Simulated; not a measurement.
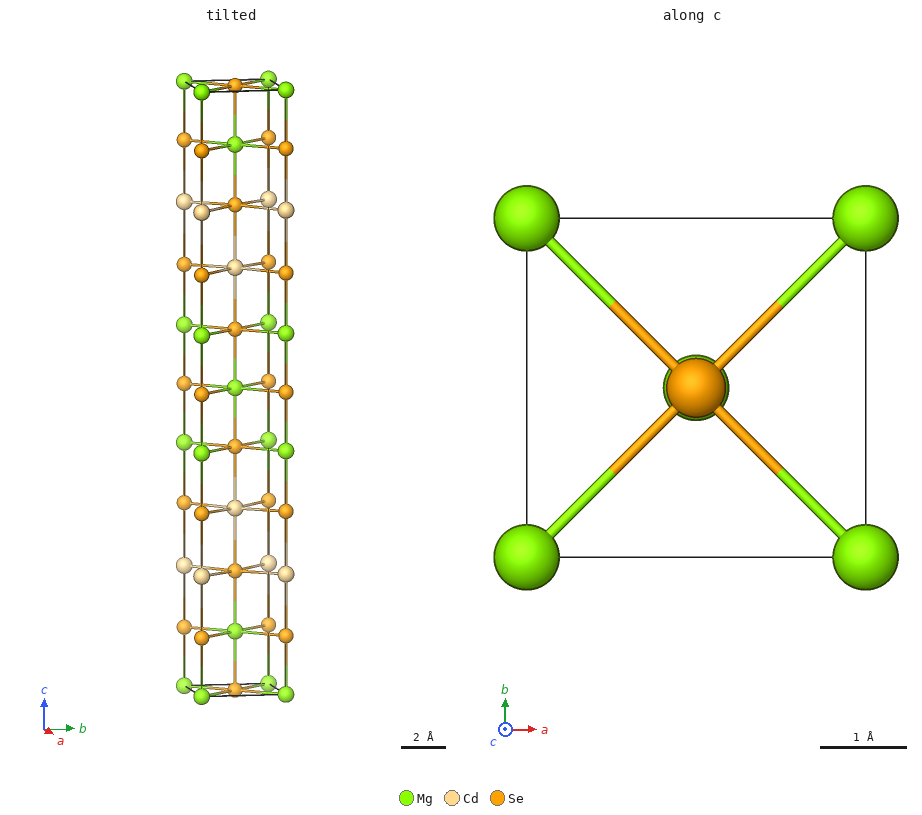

Ball-and-stick drawing of the structure, looking slightly off an axis and along the c axis. The parallelepiped is the conventional unit cell. Cell: a = 3.96 Å, b = 3.96 Å, c = 28.09 Å, α = 90.00°, β = 90.00°, γ = 90.00°.

The structure was taken from a structure type filled with these elements by a generator (whether the compound takes this form wasn't checked). Earlier steps of the study, as a rule a relaxation of our own, may have changed the cell and positions, so they can lie some per cent off the listed ones. A calculation with the program used it as input.

> State composition, symmetry and coordination.

It has the composition Mg₃Cd₂Se₅. The atoms follow space group I4/mmm (No. 139); the Bravais lattice is body-centred tetragonal. Atoms per cell: 20 (6 Mg, 4 Cd, 10 Se). Each Mg is bonded to six Se in an octahedral arrangement at about 2.7 to 2.8 Å. Cd bonds to six Se in an octahedral arrangement at about 2.8 to 2.9 Å. Se takes three kinds of site: 4e with five Cd and one Mg in an octahedral arrangement (about 2.8 to 2.9 Å to Cd, 2.8 Å to Mg); 4e with five Mg and one Cd in an octahedral arrangement (about 2.7 to 2.8 Å to Mg, 2.9 Å to Cd); 2b with six Mg in an octahedral arrangement at about 2.7 to 2.8 Å. The bonds build a three-dimensional framework.

Level of theory and settings: DFT PBE, scalar-relativistic, plane waves, PAW, plane-wave cutoff 420 eV, k-points about 0.19 Å⁻¹ apart, Gaussian smearing of 0.02 eV, no spin polarisation.

> Does it come out as a metal, or with a gap?

A semiconductor at this level, with a gap of 0.31 eV, indirect.

> State the Bader charges by element.

Mg +1.63 e; Cd +0.81 e; Se -1.63 to -0.94 e.

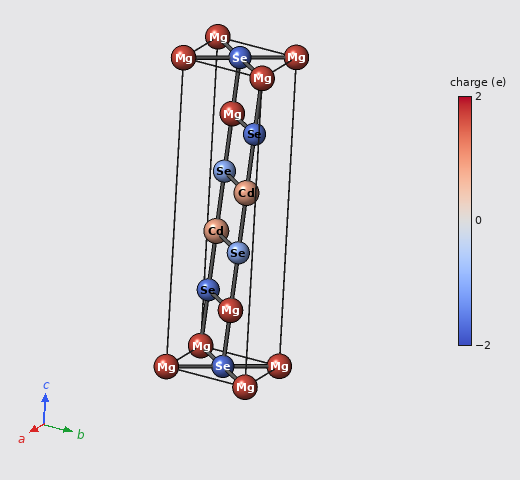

The atoms coloured by those charges. The run's cell of 10 atoms is drawn in a reduced setting, so axes and origin can differ from the first picture.

> Do the forces and the stress vanish for this geometry?

Yes. All forces vanish to within 0.01 eV/Å. The pressure is 0.0 GPa, close to zero.

Time and hardware: the PBE single point behind this (10 atoms in its input) needed 3.1 min of wall time on 4 threads of Intel Xeon Platinum 8375C (Ice Lake), with a peak memory of 5.4 GiB. Command: `dft run input.yaml --threads 4 --pin off --max-ram 8192MiB --backend cpu --events-out ev --progress --plain --runs-dir out`. The host was shared, so the time is rough. The program was a development build.
